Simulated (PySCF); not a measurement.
## Electronic structure of Cl₂H₆Si₃ (Si(SiH3)2Cl2) in real space

Input file:

```
{"job": {"kind": "uv", "xc": "PBE0", "basis": "def2-SVPD", "ip": false, "nstates": 10}, "charge": 0, "multiplicity": 1}
Si    -0.635241     0.004576    -0.483137
Si    -0.877029    -0.056147     1.844488
H     -0.137783    -1.242775     2.372558
H     -2.322537    -0.159259     2.197739
H     -0.296347     1.191175     2.427327
Si     1.543815     0.042498    -1.330561
H      2.255501    -1.197244    -0.895521
H      2.268002     1.242268    -0.812310
H      1.474343     0.093618    -2.820572
Cl    -1.624658     1.686398    -1.201677
Cl    -1.549995    -1.690618    -1.267433
```

Launched as:

```sh
OMP_NUM_THREADS=1 python probes_run.py task.json out
```

Geometry: PBE0-D3(BJ)/def2-SVP.

These are results of PBE0/def2-SVPD, SCF density, gas phase in PySCF, not measurements.

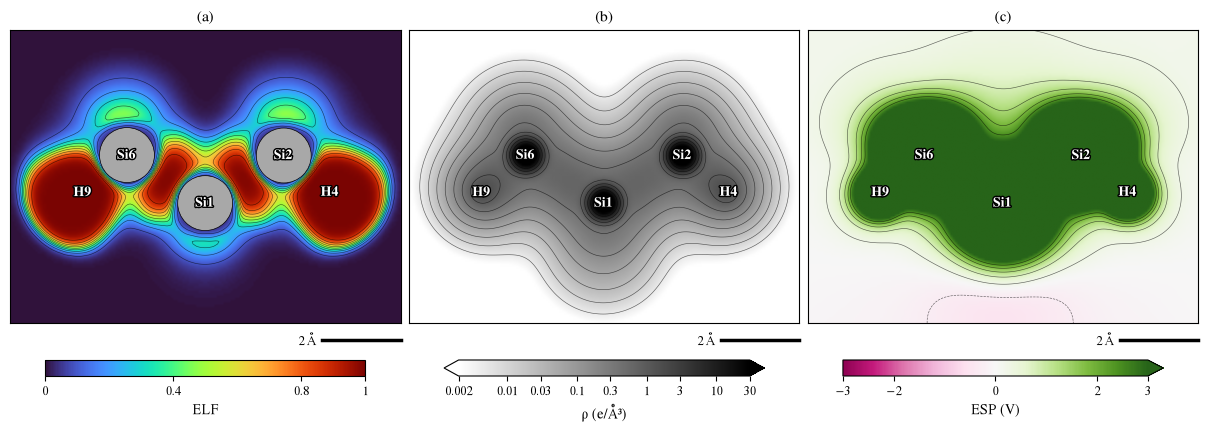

Figure 1. (a) ELF; (b) total electron density; (c) electrostatic potential on the plane of atoms Si2, Si1 and Si6. Grey discs cover the atomic cores in the ELF map.

**Interpret the plot.**

Atoms in the plane: Si and H.
Si–Si (2.34 Å): ρ at the midpoint is about 0.66 e/Å³; the ELF peaks at about 1 between the atoms (a covalent bond).
Si–H (1.49 Å): ρ is about 0.76 e/Å³ halfway; the ELF climbs to about 1 towards the hydrogen, as it does in any bond to H.
In this plane, outside the dense part of the molecule, the potential is most negative (−0.5 V) near Cl10, which lies off the plane.

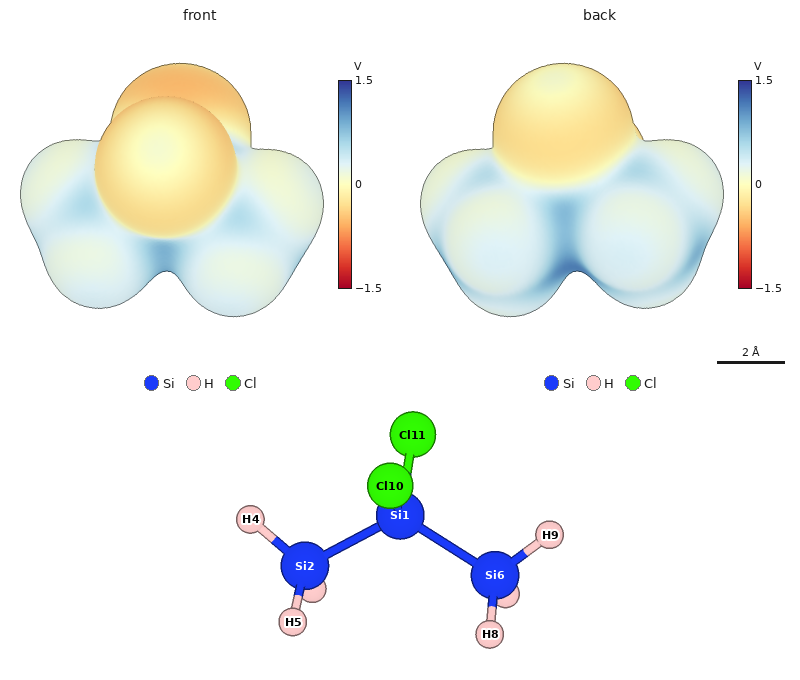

Figure 2. The molecular electrostatic potential painted on the density surface at 0.001 e/bohr³, seen from the front and from behind; red is negative and blue positive. The bare structure is drawn below in the same view.

**Which sites attract a positive test charge, and which a negative one?**

A positive charge is drawn to the negative regions and a negative charge to the positive ones. The most negative region (about −0.5 V) lies over Cl10 and Cl11, the most positive (about +1.1 V) over Si2 and Si6.

The TDDFT PBE0/def2-SVPD run behind this (11 atoms in its input) took 56 s of wall time on one thread of AMD EPYC 7571, with a peak memory of 0.78 GiB. The host was shared with other jobs.
